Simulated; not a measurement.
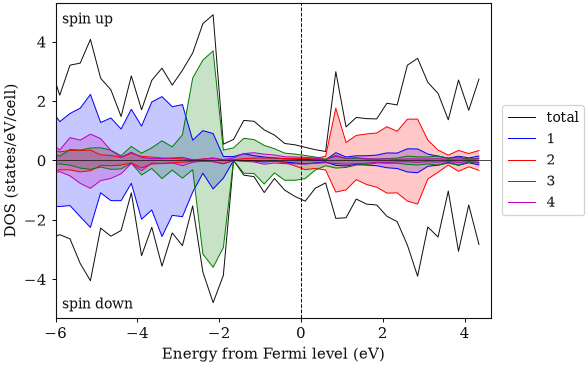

Density of states. Energies are counted from the Fermi level. The partial curves are projected on Löwdin-orthogonalised atomic shells; they sum to less than the total at higher energies, where shells without a projector contribute. Spin-down states are drawn negative.

System: SrCaTiNiH3O3 (interface cell), 10 atoms in the cell; a = 3.73 Å, b = 3.71 Å, c = 8.01 Å, α = 90.19°, β = 90.87°, γ = 90.29°.

DFT with r2SCAN, PAW plane waves, Ueff = 1.57 eV on Ni d; Ueff = 2.41 eV on Ti d, spin-polarised, 5×5×3 k mesh, 500 eV cutoff, Fermi-Dirac smearing of 0.1 eV.

Question: Assign each number in the legend. The candidates: H, Ni, O, Ti.

Answer: 1 is O; 2 is Ti; 3 is Ni; 4 is H.

Question: Metal or insulator, and how many states lie at the Fermi level?

Answer: It is a metal. The density of states at the Fermi level is about 1.8 per eV and cell (mean within 0.25 eV), or 0.18 per atom.

The atoms aren't at rest in this cell (largest force 4.5 eV/Å), so the relaxed material can differ.

Time and hardware: the run behind this (10 atoms in its input) needed 1.9 min of wall time on 2 threads (processor not recorded). The program was a development build.
